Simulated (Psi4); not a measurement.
## Run report: AlNH2ClF, energy and gradient calculation

- system: AlNH2ClF, SMILES [NH2][Al]([F])[Cl]
- method: HF/def2-TZVP, RHF (Psi4 1.11)

The geometry comes from this level: PBE0-D4/def2-TZVP.

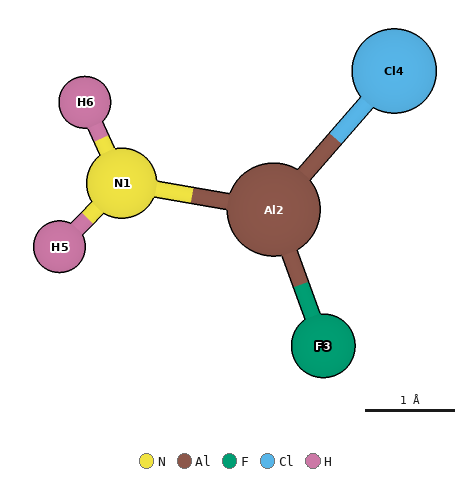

Figure 1. The structure as given in the input (ball-and-stick view, seen on its broad side; atoms are numbered from 1 in the order of the input). Sticks mark near contacts. Bond lengths as drawn: Al–Cl 2.08 Å, Al–F 1.64 Å, Al–N 1.75 Å and H–N 1.01 Å.

## The input (calc.inp)
```
memory 1600 MB

molecule {
  0 1
  N     -0.112300     0.982600    -0.025800
  Al     0.152500    -0.739100     0.092300
  F      1.041800    -1.345500     1.331100
  Cl    -0.641100    -2.049400    -1.313600
  H      0.246300     1.661500     0.624800
  H     -0.645100     1.426000    -0.754900
  units angstrom
  symmetry c1
}

set {
  basis def2-TZVP
  reference rhf
  scf_type df
  guess huckel
}

result, w = gradient('hf', return_wfn=True)
```

Machine: 1 thread of Intel Xeon @ 3.00GHz (Skylake/Cascade Lake), 64 GiB of memory available, shared host.

Launch command:
```bash
psi4 -i calc.inp -o calc.out -n 1
```

## Output
```
Psi4 1.11 release

gradient() will perform analytic gradient computation.

   => Loading Basis Set <=

    Name: DEF2-TZVP
    Role: ORBITAL
    Keyword: BASIS

         ---------------------------------------------------------
                                   SCF
                              RHF Reference
                        1 Threads,   1525 MiB Core
         ---------------------------------------------------------

  ==> Geometry <==

    Molecular point group: c1
    Full point group: C1

    Geometry (in Angstrom), charge = 0, multiplicity = 1:

       Center              X                  Y                   Z               Mass
    ------------   -----------------  -----------------  -----------------  -----------------
         N           -0.107290319903     2.016951446500     0.166515035717    14.003074004430
         AL           0.157509680097     0.295251446500     0.284615035717    26.981538530000
         F            1.046809680097    -0.311148553500     1.523415035717    18.998403162730
         CL          -0.636090319903    -1.015048553500    -1.121284964283    34.968852682000
         H            0.251309680097     2.695851446500     0.817115035717     1.007825032230
         H           -0.640090319903     2.460351446500    -0.562584964283     1.007825032230

  Running in c1 symmetry.

  Rotational constants: A =      0.21441  B =      0.10544  C =      0.07068 [cm^-1]
  Rotational constants: A =   6427.80865  B =   3160.88765  C =   2118.90965 [MHz]
  Nuclear repulsion =  197.663466503535602

  Charge       = 0
  Multiplicity = 1
  Electrons    = 48
  Nalpha       = 24
  Nbeta        = 24

  ==> Algorithm <==

  SCF Algorithm Type is DF.
  DIIS enabled.
  MOM disabled.
  Fractional occupation disabled.
  Guess Type is HUCKEL.
  Energy threshold   = 1.00e-08
  Density threshold  = 1.00e-08
  Integral threshold = 1.00e-12

  ==> Primary Basis <==

  Basis Set: DEF2-TZVP
    Blend: DEF2-TZVP
    Number of shells: 56
    Number of basis functions: 148
    Number of Cartesian functions: 168
    Spherical Harmonics?: true
    Max angular momentum: 3

   => Loading Basis Set <=

    Name: (DEF2-TZVP AUX)
    Role: JKFIT
    Keyword: DF_BASIS_SCF

  ==> Integral Setup <==

  DFHelper Memory: AOs need 0.075 GiB; user supplied 1.118 GiB.
  SCF_SUBTYPE=INCORE selected. In-core MEM_DF algorithm will be used.
  Using in-core AOs.

  ==> MemDFJK: Density-Fitted J/K Matrices <==

    J tasked:                   Yes
    K tasked:                   Yes
    wK tasked:                   No
    Memory [MiB]:              1144
    Algorithm:                 Core
    Schwarz Cutoff:           1E-12
    Mask sparsity (%):       4.9032
    Fitting Condition:        1E-10

   => Auxiliary Basis Set <=

  Basis Set: (DEF2-TZVP AUX)
    Blend: DEF2-UNIVERSAL-JKFIT
    Number of shells: 138
    Number of basis functions: 446
    Number of Cartesian functions: 536
    Spherical Harmonics?: true
    Max angular momentum: 4

  Minimum eigenvalue in the overlap matrix is 4.2899730820E-03.
  Reciprocal condition number of the overlap matrix is 6.9120310012E-04.
    Using symmetric orthogonalization.

  ==> Pre-Iterations <==

   -------------------------------------------------------
    Irrep   Nso     Nmo     Nalpha   Nbeta   Ndocc  Nsocc
   -------------------------------------------------------
     A        148     148      24      24      24       0
   -------------------------------------------------------
    Total     148     148      24      24      24       0
   -------------------------------------------------------

  ==> Iterations <==

                           Total Energy        Delta E     RMS |[F,P]|

   @DF-RHF iter   1:  -856.06132097660225   -8.56061e+02   1.13847e-02 ADIIS/DIIS
   @DF-RHF iter   2:  -856.70857409130963   -6.47253e-01   2.51882e-03 ADIIS/DIIS
   @DF-RHF iter   3:  -856.75279884589168   -4.42248e-02   1.19294e-03 ADIIS/DIIS
   @DF-RHF iter   4:  -856.76366867007960   -1.08698e-02   2.01200e-04 ADIIS/DIIS
   @DF-RHF iter   5:  -856.76425584381627   -5.87174e-04   6.07026e-05 DIIS
   @DF-RHF iter   6:  -856.76432505410230   -6.92103e-05   1.63781e-05 DIIS
   @DF-RHF iter   7:  -856.76433145328406   -6.39918e-06   6.37483e-06 DIIS
   @DF-RHF iter   8:  -856.76433242808866   -9.74805e-07   1.98833e-06 DIIS
   @DF-RHF iter   9:  -856.76433253970708   -1.11618e-07   5.04697e-07 DIIS
   @DF-RHF iter  10:  -856.76433254648327   -6.77619e-09   1.18249e-07 DIIS
   @DF-RHF iter  11:  -856.76433254677693   -2.93653e-10   2.33109e-08 DIIS
   @DF-RHF iter  12:  -856.76433254679023   -1.33014e-11   4.57850e-09 DIIS
  Energy and wave function converged.

  ==> Post-Iterations <==

    Orbital Energies [Eh]
    ---------------------

    Doubly Occupied:

       1A   -104.823304     2A    -58.509660     3A    -26.259104
       4A    -15.544990     5A    -10.553157     6A     -8.019742
       7A     -8.019004     8A     -8.018949     9A     -4.923066
      10A     -3.240160    11A     -3.238989    12A     -3.237884
      13A     -1.545909    14A     -1.130160    15A     -1.083408
      16A     -0.688506    17A     -0.663474    18A     -0.633028
      19A     -0.630667    20A     -0.597346    21A     -0.527861
      22A     -0.477933    23A     -0.471818    24A     -0.423808

    Virtual:

      25A      0.081209    26A      0.106268    27A      0.143349
      28A      0.162057    29A      0.203753    30A      0.207623
      31A      0.268287    32A      0.289711    33A      0.311514
      34A      0.331896    35A      0.341711    36A      0.355560
      37A      0.358105    38A      0.447255    39A      0.509135
      40A      0.509661    41A      0.532342    42A      0.563905
      43A      0.596421    44A      0.616812    45A      0.660337
      46A      0.661927    47A      0.665919    48A      0.682576
      49A      0.708604    50A      0.714583    51A      0.752417
      52A      0.786919    53A      0.802687    54A      0.859479
      55A      0.920487    56A      0.939380    57A      0.941920
      58A      0.950880    59A      0.976118    60A      1.000582
      61A      1.008234    62A      1.038669    63A      1.046418
      64A      1.142896    65A      1.154984    66A      1.199880
      67A      1.315436    68A      1.326407    69A      1.340346
      70A      1.408816    71A      1.429485    72A      1.577725
      73A      1.677449    74A      1.727210    75A      1.842531
      76A      1.982928    77A      2.123539    78A      2.142051
      79A      2.143891    80A      2.156735    81A      2.199817
      82A      2.228207    83A      2.245498    84A      2.259617
      85A      2.272987    86A      2.322026    87A      2.351802
      88A      2.392720    89A      2.407449    90A      2.421327
      91A      2.434898    92A      2.483634    93A      2.500733
      94A      2.570737    95A      2.578925    96A      2.612380
      97A      2.620233    98A      2.666941    99A      2.704982
     100A      2.713379   101A      2.755366   102A      2.769699
     103A      2.906895   104A      2.968147   105A      2.989391
     106A      3.124179   107A      3.190392   108A      3.300032
     109A      3.534068   110A      3.627800   111A      3.757725
     112A      4.030068   113A      4.153015   114A      4.331209
     115A      4.461026   116A      4.535507   117A      4.656405
     118A      4.683325   119A      4.835766   120A      5.055532
     121A      5.223650   122A      5.234726   123A      5.469797
     124A      5.518022   125A      5.733826   126A      6.119452
     127A      7.411708   128A      7.412343   129A      7.423306
     130A      7.424833   131A      7.427944   132A      7.431150
     133A      7.435126   134A      8.387064   135A      8.964889
     136A      9.000606   137A      9.154145   138A      9.282058
     139A      9.313241   140A      9.865635   141A     10.283413
     142A     10.490189   143A     11.505379   144A     11.561309
     145A     11.792973   146A     25.640336   147A     33.021979
     148A     58.694576

    Final Occupation by Irrep:
              A
    DOCC [    24 ]
    NA   [    24 ]
    NB   [    24 ]

  @DF-RHF Final Energy:  -856.76433254679023

   => Energetics <=

    Nuclear Repulsion Energy =            197.6634665035356022
    One-Electron Energy =               -1582.3317479243048638
    Two-Electron Energy =                 527.9039488739790613
    Total Energy =                       -856.7643325467902287

Computation Completed

Properties will be evaluated at   0.000000,   0.000000,   0.000000 [a0]

Properties computed using the SCF density matrix

 Multipole Moments:

 ------------------------------------------------------------------------------------
     Multipole            Electronic (a.u.)      Nuclear  (a.u.)        Total (a.u.)
 ------------------------------------------------------------------------------------

 L = 1.  Multiply by 2.5417464519 to convert [e a0] to [Debye]
 Dipole X            :          0.7353297           -0.9154501           -0.1801204
 Dipole Y            :         -4.8206821            5.7768350            0.9561529
 Dipole Z            :          0.3210205           -0.4364857           -0.1154652
 Magnitude           :                                                    0.9797979

 ------------------------------------------------------------------------------------

	total time  =          2 seconds =       0.03 minutes

         ------------------------------------------------------------
                                   SCF GRAD
         ------------------------------------------------------------

  ==> Geometry <==

    Molecular point group: c1
    Full point group: C1

    Geometry (in Angstrom), charge = 0, multiplicity = 1:

       Center              X                  Y                   Z               Mass
    ------------   -----------------  -----------------  -----------------  -----------------
         N           -0.107290319903     2.016951446500     0.166515035717    14.003074004430
         AL           0.157509680097     0.295251446500     0.284615035717    26.981538530000
         F            1.046809680097    -0.311148553500     1.523415035717    18.998403162730
         CL          -0.636090319903    -1.015048553500    -1.121284964283    34.968852682000
         H            0.251309680097     2.695851446500     0.817115035717     1.007825032230
         H           -0.640090319903     2.460351446500    -0.562584964283     1.007825032230

  Nuclear repulsion =  197.663466503535602

  ==> Basis Set <==

  Basis Set: DEF2-TZVP
    Blend: DEF2-TZVP
    Number of shells: 56
    Number of basis functions: 148
    Number of Cartesian functions: 168
    Spherical Harmonics?: true
    Max angular momentum: 3

  ==> DFJKGrad: Density-Fitted SCF Gradients <==

    Gradient:                    1
    J tasked:                  Yes
    K tasked:                  Yes
    wK tasked:                  No
    Integrals threads:           1
    Memory [MiB]:             1144
    Schwarz Cutoff:          1E-12
    Fitting Condition:       1E-10

   => Auxiliary Basis Set <=

  Basis Set: (DEF2-TZVP AUX)
    Blend: DEF2-UNIVERSAL-JKFIT
    Number of shells: 138
    Number of basis functions: 446
    Number of Cartesian functions: 536
    Spherical Harmonics?: true
    Max angular momentum: 4

  -Total Gradient:
     Atom            X                  Y                   Z
    ------   -----------------  -----------------  -----------------
       1        0.001009156492    -0.007983957489     0.000202803114
       2       -0.006326417664     0.000381849778    -0.009475417617
       3        0.006824427341    -0.004608920170     0.009520375237
       4        0.000216533309     0.000937942540     0.000488695533
       5        0.004405761094     0.007113878329     0.007804696078
       6       -0.006129460571     0.004159207034    -0.008541152341

	total time  =          1 seconds =       0.02 minutes

    Psi4 run time: 0:00:03.53
```

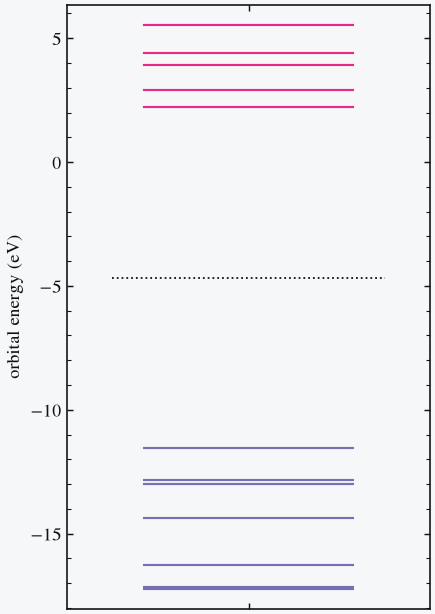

Figure 2. Orbital energies near the frontier; the dotted line parts filled from empty levels, and levels within 0.02 eV of each other stand side by side. Highest filled −11.53 eV, lowest empty 2.21 eV, 13.74 eV apart.

## Key numbers

```tsv
quantity	value
outcome	converged
total energy	−856.764333 hartree
basis functions	148
largest force	0.647 eV/Å
HOMO	−11.53 eV
LUMO	2.21 eV
dipole moment	2.49 D
wall time	5.1 s
peak memory	0.3 GiB
```
